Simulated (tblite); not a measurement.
C3H10O2Si2: geometry relaxation

The run: geometry relaxation of C3H10O2Si2. Method and program: GFN2-xTB geometry optimisation, gas phase (tblite 0.8.0).

It belongs to a series of runs on one base structure; here: C-C bond made double.

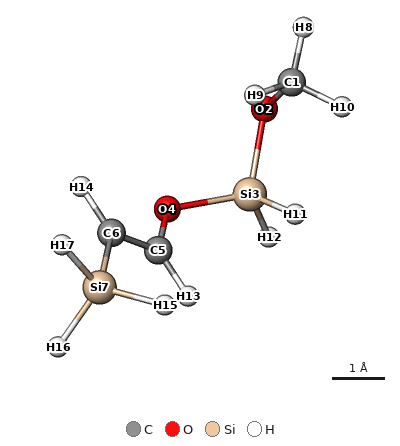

The input geometry (ball-and-stick view, seen at a tilt; atoms are numbered from 1 in the order of the input).

The input:
```
{"job": {"kind": "relax", "xc": "GFN2-xTB", "basis": "xTB"}, "charge": 0, "multiplicity": 1}
C     -2.930300     0.716800     0.795800
O     -2.967400    -0.661300     0.511400
Si    -1.716500    -0.902900    -0.661300
O     -0.229800    -1.380400     0.064100
C      0.918400    -0.742700    -0.359800
C      1.832500    -0.396100     0.544100
Si     3.353900     0.458700    -0.017900
H     -3.686500     1.011600     1.544200
H     -1.887400     0.943600     1.092000
H     -3.190000     1.317100    -0.115500
H     -1.477800     0.388600    -1.332800
H     -2.165500    -1.866000    -1.702800
H      1.097500    -0.504300    -1.402400
H      1.654100    -0.635400     1.600700
H      3.068100     1.588300    -0.926500
H      4.374700    -0.406100    -0.549700
H      3.945000     1.082500     1.205400
```

The first line tells a small driver script what to run in tblite; the rest is the geometry in Å.

Run on 1 CPU thread, shared host.

Launched with:
```bash
OMP_NUM_THREADS=1 python <driver script> task.json out
```

Log:
```
step      E/eV     max force
  0    -629.72611    2.558
  1    -629.99300    1.727
  2    -630.15409    1.362
  3    -630.21116    0.866
  4    -630.26771    0.625
  5    -630.31656    0.803
  6    -630.36572    0.960
  7    -630.41517    0.690
  8    -630.44115    0.427
  9    -630.46214    0.409
 10    -630.48063    0.501
 11    -630.50444    0.556
 12    -630.53238    0.484
 13    -630.55902    0.380
 14    -630.57929    0.401
 15    -630.60117    0.425
 16    -630.63015    0.401
 17    -630.64404    0.246
 18    -630.64999    0.189
 19    -630.65581    0.181
 20    -630.65994    0.225
 21    -630.66500    0.193
 22    -630.66997    0.116
 23    -630.67270    0.127
 24    -630.67576    0.137
 25    -630.67958    0.151
 26    -630.68341    0.156
 27    -630.68635    0.125
 28    -630.68888    0.128
 29    -630.69183    0.127
 30    -630.69618    0.192
 31    -630.70209    0.234
 32    -630.70808    0.212
 33    -630.71297    0.148
 34    -630.71645    0.149
 35    -630.71916    0.153
 36    -630.72223    0.142
 37    -630.72649    0.205
 38    -630.73209    0.219
 39    -630.73915    0.209
 40    -630.74532    0.132
 41    -630.74904    0.127
 42    -630.75193    0.113
 43    -630.75493    0.101
 44    -630.75755    0.121
 45    -630.75994    0.119
 46    -630.76198    0.104
 47    -630.76401    0.085
 48    -630.76567    0.086
 49    -630.76703    0.083
 50    -630.76814    0.078
 51    -630.76930    0.070
 52    -630.77055    0.070
 53    -630.77196    0.075
 54    -630.77326    0.069
 55    -630.77430    0.081
 56    -630.77504    0.066
 57    -630.77576    0.061
 58    -630.77646    0.065
 59    -630.77689    0.063
 60    -630.77742    0.048
 61    -630.77803    0.052
 62    -630.77868    0.056
 63    -630.77924    0.052
 64    -630.77967    0.053
 65    -630.78007    0.057
 66    -630.78052    0.063
 67    -630.78101    0.058
 68    -630.78153    0.054
 69    -630.78199    0.044
 70    -630.78242    0.045
 71    -630.78289    0.059
 72    -630.78346    0.059
 73    -630.78405    0.050
 74    -630.78457    0.057
 75    -630.78508    0.058
 76    -630.78571    0.057
 77    -630.78659    0.063
 78    -630.78769    0.074
 79    -630.78889    0.083
 80    -630.79026    0.081
 81    -630.79201    0.103
 82    -630.79428    0.148
 83    -630.79675    0.153
 84    -630.79875    0.108
 85    -630.80016    0.077
 86    -630.80141    0.078
 87    -630.80283    0.096
 88    -630.80404    0.094
 89    -630.80447    0.074
 90    -630.80534    0.050
 91    -630.80578    0.050
 92    -630.80643    0.063
 93    -630.80700    0.056
 94    -630.80763    0.052
 95    -630.80806    0.043
 96    -630.80859    0.044
 97    -630.80918    0.048
 98    -630.80990    0.048
 99    -630.81045    0.049
100    -630.81079    0.039
101    -630.81100    0.036
102    -630.81127    0.037
103    -630.81169    0.058
104    -630.81231    0.067
105    -630.81305    0.071
106    -630.81385    0.074
107    -630.81461    0.082
108    -630.81551    0.076
109    -630.81632    0.080
110    -630.81702    0.057
111    -630.81742    0.045
112    -630.81777    0.059
113    -630.81820    0.060
114    -630.81877    0.054
115    -630.81923    0.062
116    -630.81970    0.103
117    -630.82016    0.060
118    -630.82051    0.021
119    -630.82060    0.021
120    -630.82071    0.020
121    -630.82086    0.022
122    -630.82100    0.024
123    -630.82115    0.027
124    -630.82126    0.022
125    -630.82135    0.021
126    -630.82141    0.016
127    -630.82145    0.012
128    -630.82147    0.012
129    -630.82150    0.013
130    -630.82154    0.015
131    -630.82162    0.024
132    -630.82177    0.032
133    -630.82200    0.035
134    -630.82226    0.031
135    -630.82247    0.023
136    -630.82258    0.018
137    -630.82265    0.022
138    -630.82272    0.021
139    -630.82283    0.025
140    -630.82309    0.034
141    -630.82343    0.043
142    -630.82394    0.051
143    -630.82449    0.053
144    -630.82506    0.064
145    -630.82553    0.070
146    -630.82570    0.076
147    -630.82633    0.054
148    -630.82672    0.046
149    -630.82719    0.050
150    -630.82773    0.050
151    -630.82847    0.062
152    -630.82925    0.069
153    -630.82955    0.093
154    -630.83010    0.105
155    -630.83069    0.085
156    -630.83099    0.041
157    -630.83141    0.030
158    -630.83158    0.056
159    -630.83173    0.034
160    -630.83178    0.023
161    -630.83187    0.018
162    -630.83196    0.017
163    -630.83205    0.024
164    -630.83216    0.027
165    -630.83230    0.027
166    -630.83247    0.028
167    -630.83263    0.032
168    -630.83277    0.030
169    -630.83292    0.024
170    -630.83311    0.029
171    -630.83320    0.057
172    -630.83345    0.026
173    -630.83356    0.022
174    -630.83369    0.026
175    -630.83375    0.022
176    -630.83385    0.025
177    -630.83397    0.019
178    -630.83401    0.021
179    -630.83405    0.019
180    -630.83409    0.015
181    -630.83412    0.016
182    -630.83415    0.015
183    -630.83419    0.014
184    -630.83421    0.012
185    -630.83424    0.009
```

Trajectory as extended XYZ (Å, eV, eV/Å), 6 of the 186 frames kept, from step=0 to step=185:
```
17
Properties=species:S:1:pos:R:3:forces:R:3 step=0 energy=-629.72611
C    -2.9303    0.7168    0.7958   -0.2690   0.8240  -0.0470
O    -2.9674   -0.6613    0.5114    1.7660   0.0100  -1.8500
Si   -1.7165   -0.9029   -0.6613   -0.1270  -1.1420   0.8520
O    -0.2298   -1.3804    0.0641   -1.3660   1.1750  -1.6350
C     0.9184   -0.7427   -0.3598    0.0220  -0.3310   1.2730
C     1.8325   -0.3961    0.5441   -0.7100  -0.5580   0.1880
Si    3.3539    0.4587   -0.0179    0.9140   1.3060   0.6740
H    -3.6865    1.0116    1.5442    0.5260  -0.5120   0.0270
H    -1.8874    0.9436    1.0920   -0.7870   0.5270   0.2840
H    -3.1900    1.3171   -0.1155    0.2510  -0.3600   0.6130
H    -1.4778    0.3886   -1.3328    0.0500  -0.2320   0.0930
H    -2.1655   -1.8660   -1.7028    0.1540   0.2240   0.7240
H     1.0975   -0.5043   -1.4024   -0.5480  -0.2810   0.0140
H     1.6541   -0.6354    1.6007    0.0520   0.1200  -0.5750
H     3.0681    1.5883   -0.9265   -0.0200  -0.2780  -0.0050
H     4.3747   -0.4061   -0.5497    0.2300  -0.3440  -0.3160
H     3.9450    1.0825    1.2054   -0.1400  -0.1490  -0.3140
17
Properties=species:S:1:pos:R:3:forces:R:3 step=37 energy=-630.72649
C    -3.0486    0.7576    0.8881    0.0680   0.0360   0.0740
O    -2.9025   -0.3857    0.1082   -0.0590  -0.1450  -0.0460
Si   -1.7490   -0.8826   -0.9008    0.0990   0.0410   0.1690
O    -0.3219   -0.9583   -0.1013    0.0570   0.0770  -0.0700
C     0.9336   -0.5659   -0.4102   -0.0180   0.1060  -0.0290
C     1.8850   -0.3433    0.4905   -0.0330  -0.0180   0.0220
Si    3.5524    0.4187    0.0790   -0.0790  -0.0540   0.0490
H    -3.7884    0.5535    1.6587   -0.1340  -0.0330   0.0440
H    -2.1114    1.0223    1.3715    0.1790   0.0670   0.0750
H    -3.3793    1.6002    0.2821   -0.0610   0.0750  -0.0900
H    -1.5930    0.0038   -2.0543    0.0180  -0.0160  -0.0390
H    -2.2416   -2.2203   -1.1365    0.0660  -0.1000  -0.0850
H     1.1151   -0.3994   -1.4678   -0.0280   0.0120  -0.0030
H     1.6391   -0.5380    1.5275    0.0090   0.0200  -0.0300
H     3.3626    1.4856   -0.9057    0.0020   0.0110  -0.0480
H     4.5312   -0.5367   -0.4424   -0.0450  -0.0840  -0.0280
H     4.1097    1.0006    1.3025   -0.0410   0.0030   0.0340
17
Properties=species:S:1:pos:R:3:forces:R:3 step=74 energy=-630.78457
C    -3.0800    0.6522    0.9005   -0.0090   0.0180   0.0030
O    -2.9479   -0.5103    0.1304    0.0110   0.0450  -0.0090
Si   -1.7580   -0.8797   -0.8975   -0.0040   0.0300  -0.0090
O    -0.3869   -0.5101   -0.1029    0.0000  -0.0070   0.0210
C     0.8861   -0.2222   -0.4230   -0.0120   0.0170   0.0020
C     1.8526   -0.1556    0.4844    0.0010   0.0040  -0.0030
Si    3.6209    0.3029    0.0855    0.0090   0.0170  -0.0020
H    -3.8459    0.4718    1.6549   -0.0180  -0.0130  -0.0010
H    -2.1392    0.9060    1.3952   -0.0080  -0.0360  -0.0090
H    -3.3800    1.4966    0.2749   -0.0360  -0.0150  -0.0050
H    -1.8212   -0.1303   -2.1572    0.0240   0.0170   0.0490
H    -1.9204   -2.3120   -1.0527    0.0130  -0.0240   0.0150
H     1.0635   -0.0153   -1.4731    0.0250  -0.0180  -0.0070
H     1.5842   -0.3769    1.5091   -0.0110  -0.0090  -0.0110
H     3.6395    1.2816   -1.0022    0.0170   0.0030  -0.0430
H     4.3848   -0.8830   -0.3104    0.0170  -0.0210  -0.0040
H     4.2409    0.8965    1.2730   -0.0190  -0.0090   0.0120
17
Properties=species:S:1:pos:R:3:forces:R:3 step=111 energy=-630.81742
C    -3.4060    0.5037    0.9162    0.0000  -0.0010  -0.0110
O    -2.9037   -0.5547    0.1544    0.0150   0.0090  -0.0100
Si   -1.6404   -0.6395   -0.8383    0.0160   0.0000   0.0030
O    -0.3194   -0.2047    0.0151   -0.0100   0.0000   0.0000
C     0.9662   -0.0555   -0.3583   -0.0250   0.0080  -0.0180
C     1.9735   -0.0246    0.5036    0.0230  -0.0390   0.0040
Si    3.7648    0.1244   -0.0105    0.0150  -0.0120  -0.0280
H    -4.1456    0.0958    1.6063   -0.0030   0.0020   0.0100
H    -2.6127    0.9943    1.4839   -0.0020  -0.0080  -0.0030
H    -3.8876    1.2407    0.2690   -0.0030   0.0160   0.0030
H    -1.7313    0.2310   -2.0147   -0.0290   0.0160   0.0260
H    -1.6482   -2.0585   -1.1447    0.0080  -0.0180  -0.0040
H     1.1251    0.0503   -1.4262    0.0160  -0.0090  -0.0060
H     1.7373   -0.1463    1.5521   -0.0210   0.0100   0.0050
H     3.8529    0.7085   -1.3518    0.0050   0.0140   0.0430
H     4.3890   -1.2026   -0.0342    0.0070  -0.0200   0.0100
H     4.4793    0.9496    0.9673   -0.0130   0.0340  -0.0240
17
Properties=species:S:1:pos:R:3:forces:R:3 step=148 energy=-630.82672
C    -3.4177    0.4541    0.9575    0.0140   0.0040  -0.0010
O    -2.8888   -0.5541    0.1479   -0.0050   0.0220  -0.0130
Si   -1.6483   -0.5351   -0.8763   -0.0090   0.0000  -0.0160
O    -0.3053   -0.1917   -0.0178    0.0050  -0.0420   0.0180
C     0.9880   -0.1116   -0.3840   -0.0070  -0.0050  -0.0050
C     1.9839   -0.0630    0.4910   -0.0030   0.0130  -0.0050
Si    3.7813    0.0910    0.0011    0.0080   0.0070  -0.0020
H    -4.1672    0.0014    1.6085    0.0020   0.0120  -0.0070
H    -2.6388    0.9155    1.5682   -0.0160   0.0040   0.0040
H    -3.8902    1.2244    0.3421   -0.0020  -0.0030   0.0290
H    -1.7677    0.4662   -1.9402   -0.0200  -0.0070   0.0060
H    -1.6835   -1.9146   -1.3274    0.0220  -0.0140  -0.0160
H     1.1656   -0.0888   -1.4537    0.0030   0.0060  -0.0060
H     1.7218   -0.0997    1.5401    0.0100  -0.0040   0.0030
H     3.8693    0.3640   -1.4354    0.0150   0.0010   0.0180
H     4.5163   -1.1427    0.3054   -0.0330   0.0220   0.0140
H     4.3743    1.1967    0.7621    0.0160  -0.0160  -0.0210
17
Properties=species:S:1:pos:R:3:forces:R:3 step=185 energy=-630.83424
C    -3.3602    0.3857    1.0230   -0.0020   0.0010   0.0030
O    -2.9168   -0.5165    0.0528    0.0000  -0.0070   0.0020
Si   -1.6742   -0.4390   -0.9666   -0.0040  -0.0050  -0.0060
O    -0.3249   -0.2341   -0.0736    0.0040   0.0020   0.0030
C     0.9747   -0.1605   -0.4178    0.0030  -0.0060  -0.0010
C     1.9485   -0.0330    0.4743   -0.0010   0.0000   0.0020
Si    3.7609    0.0857    0.0322   -0.0070   0.0010  -0.0040
H    -4.1307   -0.1111    1.6145    0.0030  -0.0010   0.0010
H    -2.5426    0.6923    1.6785   -0.0010  -0.0030  -0.0010
H    -3.7877    1.2737    0.5508    0.0000   0.0040   0.0010
H    -1.7654    0.6758   -1.9129    0.0000   0.0050  -0.0050
H    -1.7463   -1.7579   -1.5717    0.0010   0.0040   0.0030
H     1.1768   -0.2143   -1.4820    0.0030  -0.0030   0.0000
H     1.6610    0.0074    1.5170    0.0010   0.0080  -0.0040
H     3.9386   -0.1365   -1.4033   -0.0020   0.0020  -0.0040
H     4.5135   -0.9212    0.7860   -0.0010  -0.0030   0.0040
H     4.2677    1.4157    0.3878    0.0030   0.0000   0.0060
```

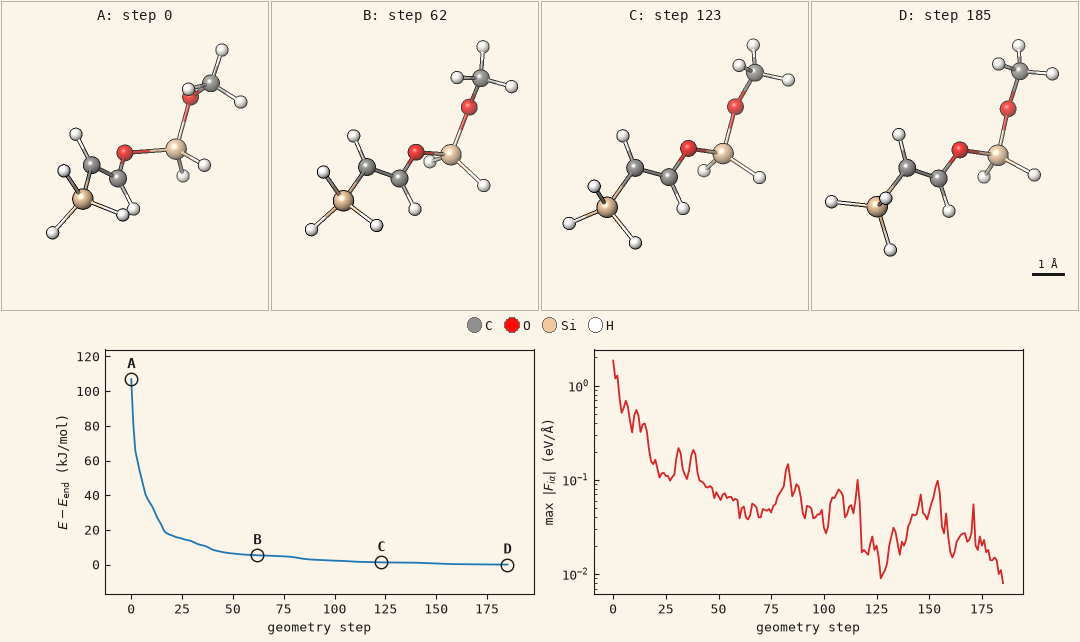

Frames of the relaxation (ball-and-stick view, seen at a tilt) above the curves, on which the letters mark them (steps are counted from 0).

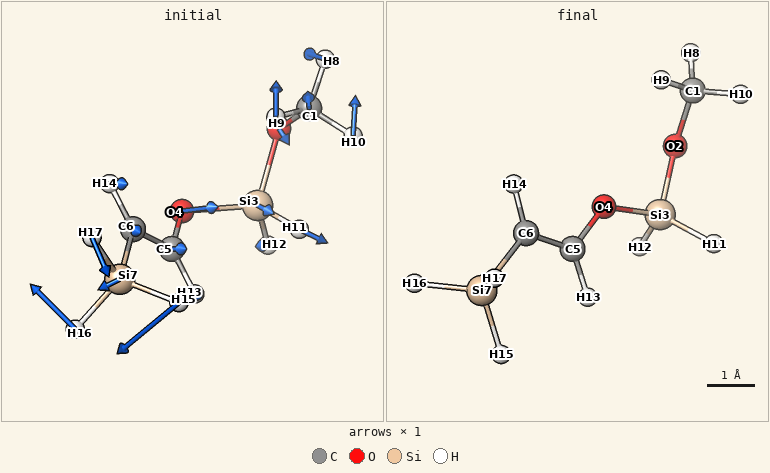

Before (left) and after (right) the relaxation, at one scale (ball-and-stick view, seen at a tilt). The blue arrows give the displacements, at true length. After 185 geometry steps the energy has fallen by 106.9 kJ/mol. The largest force component goes from 1.9 to 0.008 eV/Å. H15 moves most after the best rigid fit: 1.99 Å. Largest moves by element: H 1.99 Å, O 1.16 Å, C 0.60 Å, Si 0.55 Å. Distances before and after: O2–Si3 1.732 → 1.609 Å, Si3–O4 1.722 → 1.631 Å, C6–Si7 1.833 → 1.869 Å, Si3–H12 1.488 → 1.453 Å. Among the angles that change: C1–O2–Si3 104.7° → 130.8°, Si3–O4–C5 117.4° → 131.7°, O2–Si3–H12 110.3° → 100.5°. (Atoms are counted from 1 in the order of the input.)

Key numbers:

```json
{"quantity": "outcome", "value": "converged"}
{"quantity": "total energy", "value": "−630.8342 eV"}
{"quantity": "wall time", "value": "1.1 s"}
{"quantity": "peak memory", "value": "0.17 GiB"}
```

Hardware used: one thread of Arm Neoverse V2. The machine was shared with other jobs.
